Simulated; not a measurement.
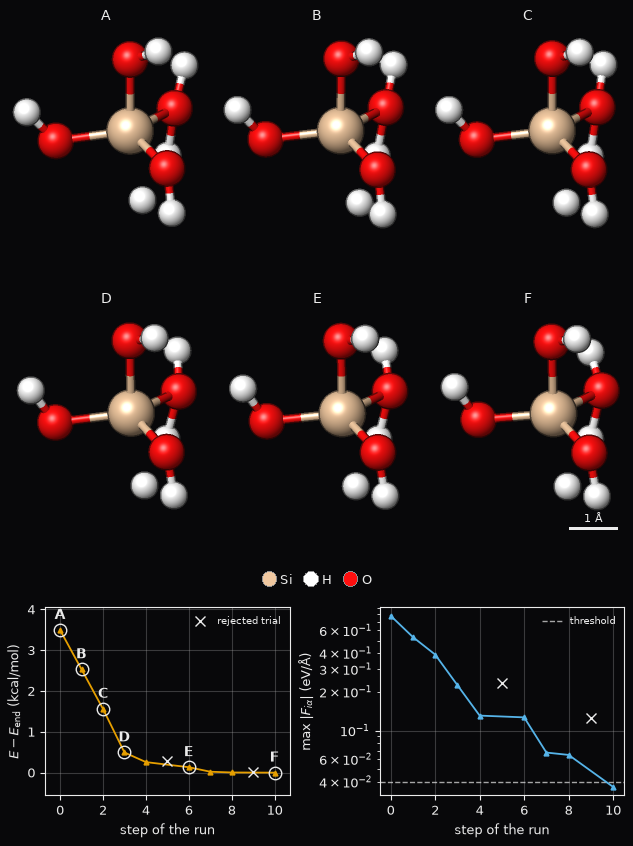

Frames of a constrained relaxation of SiH6O4, marked on the history of the run. A ball-and-stick model, seen from a free direction.

The reaction that was planned forms Si1–O7, H2–H6 and breaks Si1–H2, H6–O7 (atoms numbered from 1 in input order).

Computed with an electronic-structure code, RKS PBE0-D4/def2-SVP. Settings: held fixed: the distance between atoms 1 (Si) and 7 (O), the distance between atoms 2 (H) and 6 (H), the distance between atoms 1 (Si) and 2 (H), the distance between atoms 6 (H) and 7 (O), counting from 1; force threshold 0.04 eV/Å; at most 150 steps.

Describe the path.

Over 8 accepted moves (10 points after the start) the energy falls by 3.50 kcal/mol. Largest force component left free by the constraints: 0.78 eV/Å at the start, 0.036 eV/Å at the end. The line search rejected the trial steps at points 5, 9 of the run, counted from 0. The largest move after the best rigid fit is that of an H atom, 0.38 Å. By element the largest moves are H 0.38 Å, O 0.14 Å, Si 0.03 Å. Among the contacts that change: O–Si 1.624 → 1.656 Å, O–Si 1.655 → 1.680 Å, H–O 0.956 → 0.966 Å, H–O 0.976 → 0.972 Å. Bond angles that change, for instance: H–O–H 138.3° → 123.4°, Si–O–H 91.0° → 82.4°, Si–O–H 126.9° → 118.7°. From step 0 to 1: an H atom moves most (0.17 Å), energy −0.96 kcal/mol. From step 1 to 2: an H atom moves most (0.09 Å), energy −0.97 kcal/mol. From step 2 to 3: an H atom moves most (0.11 Å), energy −1.07 kcal/mol. From step 3 to 6: an H atom moves most (0.08 Å), energy −0.36 kcal/mol. From step 6 to 10: an H atom moves most (0.12 Å), energy −0.13 kcal/mol.

| step | E − E(0), kcal/mol | largest force component, eV/Å | note |
| --- | --- | --- | --- |
| 0 | 0.00 | 0.7797 |  |
| 1 | -0.96 | 0.5327 |  |
| 2 | -1.93 | 0.3896 |  |
| 3 | -3.00 | 0.2255 |  |
| 4 | -3.24 | 0.1307 |  |
| 5 | -3.21 | 0.2348 | rejected |
| 6 | -3.36 | 0.1267 |  |
| 7 | -3.47 | 0.0675 |  |
| 8 | -3.49 | 0.0647 |  |
| 9 | -3.49 | 0.1250 | rejected |
| 10 | -3.50 | 0.0365 |  |

Cost: the PBE0-D4/def2-SVP run behind this (11 atoms in its input) needed 7.5 s of wall time on 8 threads of Intel Xeon Platinum 8488C. Launch command: `dft run in.yaml --threads 8 --pin off --events-out ev --progress --plain --max-ram 19148MiB`. The host was shared, so the time is rough. The program was a development build.
